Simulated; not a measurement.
Atomic calculation, with input and output: Db

- system: a free Db atom in the configuration [Xe] 4f14 5d10 5f14 6s2 6p5 6d3 7s2 7d1 (high spin).
- method: scalar-relativistic Kohn-Sham, BP86, spin-polarised, spherical densities, finite nucleus (the in-house radial solver)

**The program's output**
```
1s      1   1.0000       -5940.61559541
2s      1   1.0000       -1172.69665278
2p      1   3.0000        -919.26021094
3s      1   1.0000        -308.47078414
3p      1   3.0000        -240.10262727
3d      1   5.0000        -192.66086481
4s      1   1.0000         -84.81412938
4p      1   3.0000         -62.61865092
4d      1   5.0000         -44.53725625
4f      1   7.0000         -26.85868093
5s      1   1.0000         -20.56693115
5p      1   3.0000         -13.33650714
5d      1   5.0000          -6.98528297
5f      1   7.0000          -1.18849836
6s      1   1.0000          -3.40860668
6p      1   3.0000          -1.67433850
6d      1   3.0000          -0.35629070
7s      1   1.0000          -0.43034208
7d      1   1.0000          -0.03070173
1s      2   1.0000       -5940.61342301
2s      2   1.0000       -1172.69312648
2p      2   3.0000        -919.25639320
3s      2   1.0000        -308.46906404
3p      2   3.0000        -240.10084218
3d      2   5.0000        -192.65827392
4s      2   1.0000         -84.81043239
4p      2   3.0000         -62.61504143
4d      2   5.0000         -44.53318937
4f      2   7.0000         -26.85489738
5s      2   1.0000         -20.55857145
5p      2   3.0000         -13.32934554
5d      2   5.0000          -6.97676434
5f      2   7.0000          -1.16351562
6s      2   1.0000          -3.36133051
6p      2   2.0000          -1.60057889
6d      2   0.0000          -0.27834532
7s      2   1.0000          -0.37302216
7d      2   0.0000          -0.02250734
Etot -39450.24597994356
Ekin 49652.81076857646
Encl -102816.0957833729
Eh 14319.42407958261
Exc -606.385044729733
err 1.1620650521397488e-08
it 17
```

**Slater integrals of the outer shells (hartree)**

| integral | value |
| --- | --- |
| F0(7d,7d) | 0.0889 |
| F2(7d,7d) | 0.0489 |
| F4(7d,7d) | 0.0326 |
| F0(7d,6d) | 0.1133 |
| F2(7d,6d) | 0.0128 |
| F4(7d,6d) | 0.0042 |
| G0(7d,6d) | 0.0022 |
| G2(7d,6d) | 0.0027 |

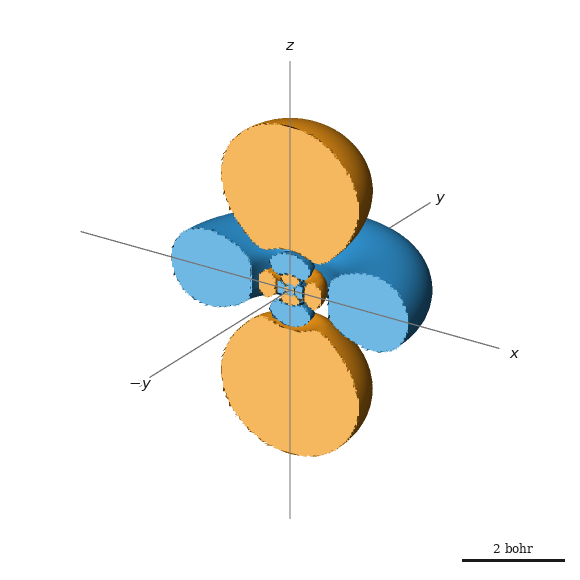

Fig. 1: One occupied orbital of up spin is shown. The surface of constant |ψ| that holds about 80 % of the electron is drawn, orange where ψ is positive and blue where it is negative, with the half in front of the xz plane cut away and the cut face painted. The radial function comes from the spherical calculation and is multiplied by a real spherical harmonic; the overall sign is chosen so that the largest lobe of P(r) is positive; at the scalar-relativistic level it is the large component. It is 6d(z²) of up spin. It has two nodal cones about z and 3 radial nodes, at r = 0.129, 0.335 and 0.817 bohr; only the outer 2 can be made out at this scale. The outermost maximum of P² lies at 1.74 bohr, ⟨r⟩ = 2.18 bohr, 90 % of the charge lies within 3.32 bohr, and the eigenvalue is −9.70 eV, with 3 electrons in the shell for this spin.

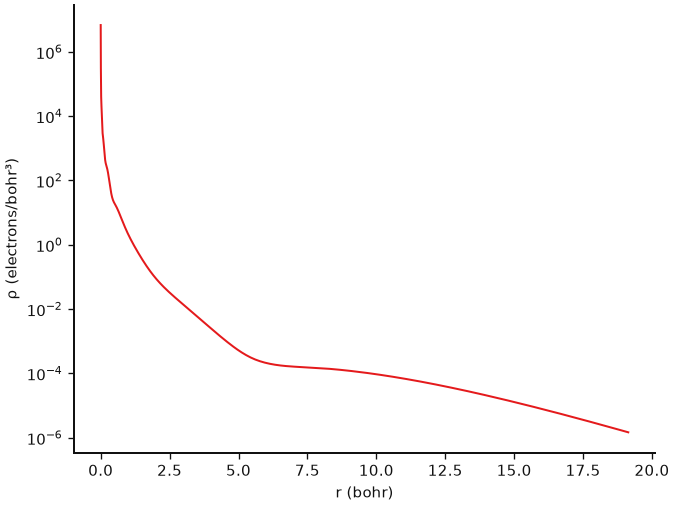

Fig. 2: The electron density ρ(r) on a logarithmic scale. The density falls from 6.8×10⁶ electrons/bohr³ at the inner end (r = 0.00048 bohr) to 0.001 at r = 4.56 bohr, a common measure of the size of an atom or ion. The highest occupied orbital, 7d up (⟨r⟩ = 10.1 bohr, −0.835 eV), is also the most diffuse and sets the fall-off far out: over the last part drawn ln ρ falls by 0.53 per bohr, against 2√(−2ε) = 0.50 for the pure exponential. The steps in the slope mark the shells; the radial density has its minima at 0.014, 0.061, 0.17, 0.46 and 6.2 bohr.

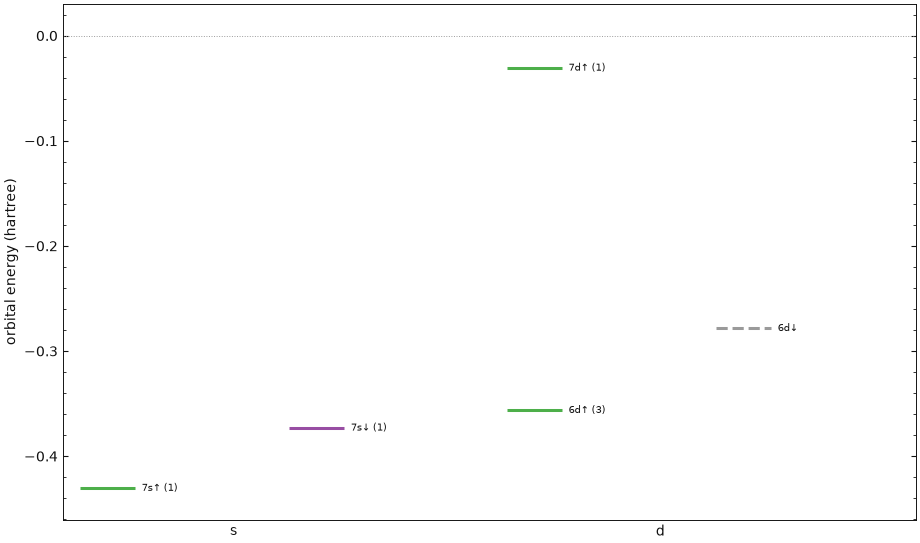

Fig. 3: The outer levels are drawn by angular momentum (occupations in brackets, up spins at the left of each column and down spins at the right, empty levels dashed). The highest occupied level is 7d up at −0.0307 hartree. From the top down the occupied levels run 7d up (−0.0307 hartree), 6d up (−0.356 hartree), 7s down (−0.373 hartree), 7s up (−0.430 hartree). The lowest empty level drawn is 6d down at −0.278 hartree. The largest exchange splitting (down less up) among the shells drawn in both spins is that of 6d, 0.0779 hartree. The order isn't aufbau: the empty 6d down level lies under the highest occupied one.

**The input**
```
Z 105
configuration [Hg] 5f14 6p5 6d3 7s2 7d1
relativity scalar-relativistic
functional b88,p86
spin polarised
nucleus finite rms 5.9599 fm
c 137.035999084
```

Energies in input and log are in hartree, lengths in bohr (the nuclear radius in fm).

**Key numbers**

```
                       quantity                      value
                        outcome                  converged
                   total energy        −39450.2460 hartree
                 kinetic energy         49652.8108 hartree
        electron–nucleus energy       −102816.0958 hartree
                 Hartree energy         14319.4241 hartree
    exchange–correlation energy        −606.385045 hartree
radius at density 0.001 e/bohr³                  4.56 bohr
                 SCF iterations                         17
                       hardware  1 CPU thread, shared host
```

The run behind this took 0.44 s on one thread (processor not recorded).
